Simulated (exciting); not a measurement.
# Energy of Li along an even scaling of the cell

System: Li (1 atom in the cell).
Method: Kohn-Sham DFT of a periodic cell, PBE, all-electron LAPW+lo, shipped species files, no spin polarisation (exciting sodium).

The 7 runs differ only in the geometry, by an even scaling of the cell at fixed fractional positions. The structure was built on a prototype by a generator; it need not be a known phase.

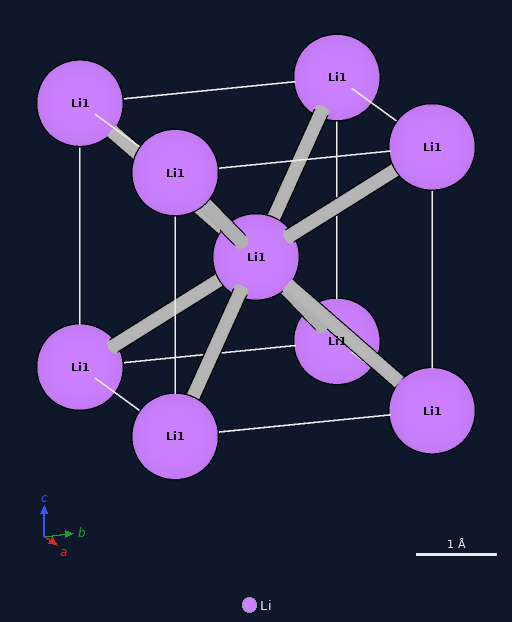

Figure 1. The structure of run 4 (ball-and-stick view of the cell 2 times as large as that of the calculation, set on its symmetry axes, seen slightly off an axis; atoms are numbered from 1 in the order of the input).

**Input of run 4**
```
<input>
  <title>Li</title>
  <structure speciespath="./" tshift="false">
    <crystal scale="1">
      <basevect>-3.245862507701 3.245862507701 3.245862507701</basevect>
      <basevect>3.245862507701 -3.245862507701 3.245862507701</basevect>
      <basevect>3.245862507701 3.245862507701 -3.245862507701</basevect>
    </crystal>
    <species speciesfile="Li.xml" rmt="1.7">
      <atom coord="0.000000000000 0.000000000000 0.000000000000"/>
    </species>
  </structure>
  <groundstate do="fromscratch" ngridk="10 10 10" rgkmax="6.5" gmaxvr="14" lmaxapw="10" lmaxmat="10" lmaxvr="8" xctype="GGA_PBE" stype="Fermi Dirac" swidth="0.00183747" nempty="8" ValenceRelativity="iora*" epsengy="1e-06" epspot="1e-06" maxscl="80" outputlevel="normal"/>
</input>
```

Command:
```bash
OMP_NUM_THREADS=1 exciting_smp
```

Lattice vectors (Å) and fractional positions of run 4:
```
  -1.717636    1.717636    1.717636
   1.717636   -1.717636    1.717636
   1.717636    1.717636   -1.717636
Li  0.000000  0.000000  0.000000
```

Run 5 has the same physical settings and fractional positions; its lattice vectors (Å) are:
```
  -1.729012    1.729012    1.729012
   1.729012   -1.729012    1.729012
   1.729012    1.729012   -1.729012
```

**Results, with one run withheld**

| run | volume per atom (Å³) | free energy per atom, from the lowest run given (meV) |
| --- | --- | --- |
| 1 | 19.054 | 3.74 |
| 2 | 19.459 | 1.67 |
| 3 | 19.865 | 0.50 |
| 4 | 20.270 | 0.00 |
| 5 | 20.675 | ? |
| 6 | 21.081 | 1.16 |
| 7 | 21.486 | 2.61 |

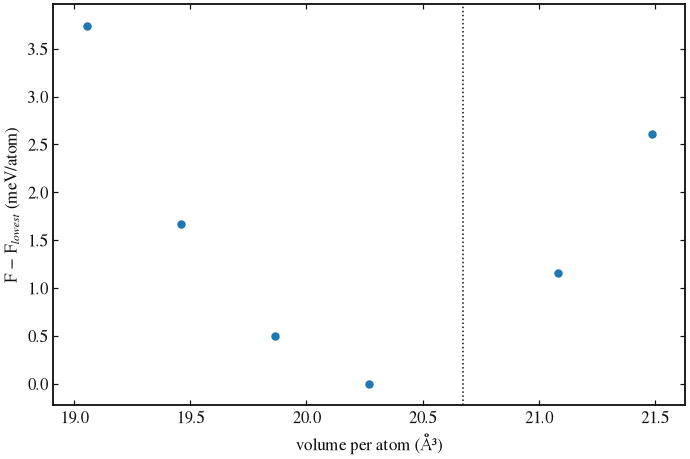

Figure 2. Free energy per atom of the runs given; the dotted line marks run 5.

Estimate the energy of run 5 from the others.

A cubic polynomial in V^(−2/3) (the Birch–Murnaghan form), fitted to the 6 runs given, misses them by at most 0.03 meV per atom. With x = V^(−2/3) − 0.13495 Å⁻², it reads F = 0.064347 + 144.52 x + 1.0756e+05 x² − 1.4911e+05 x³ (meV per atom). At run 5 it gives 0.27 meV per atom, and the run itself gives 0.24. The fit has its minimum at 20.323 Å³ per atom, where V d²F/dV² gives 13.6 GPa: the bulk modulus at this level, since symmetry fixes the shape and the positions.

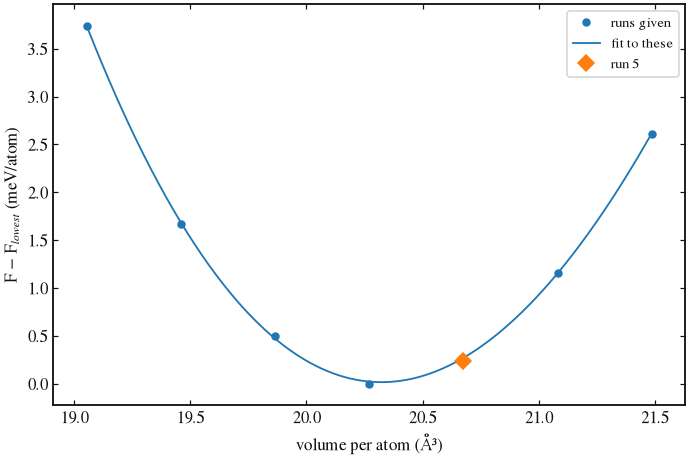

Figure 3. The fit and the withheld run.

**Some lines of the output (run 5)**
```
[...]
 Fermi energy                               :         0.01627242
 DOS at Fermi energy (states/Ha/cell)       :        21.58822901
 Absolute change in total energy   (target) :  0.734731E-06  ( 0.100000E-05)
 Total energy                               :        -7.52146134
 DOS at Fermi energy (states/Ha/cell)       :        21.58823039
 Absolute change in total energy   (target) :  0.177206E-06  ( 0.100000E-05)
 Total energy                               :        -7.52146133
 DOS at Fermi energy (states/Ha/cell)       :        21.58823225
 Absolute change in total energy   (target) :  0.126314E-07  ( 0.100000E-05)
 DOS at Fermi energy (states/Ha/cell)       :        21.58823226
 Absolute change in total energy   (target) :  0.110196E-10  ( 0.100000E-05)
 Absolute change in total energy   (target) :  0.141007E-10  ( 0.100000E-05)
 DOS at Fermi energy (states/Ha/cell)       :        21.58823227
 Absolute change in total energy   (target) :  0.899085E-10  ( 0.100000E-05)
```

Run times: 7 timed runs behind this (PBE equation of state) took 17 to 33 s of wall time each (median 20 s), on one thread of Intel Xeon Platinum 8488C (Sapphire Rapids). The hosts were shared with other jobs, which can slow a run.
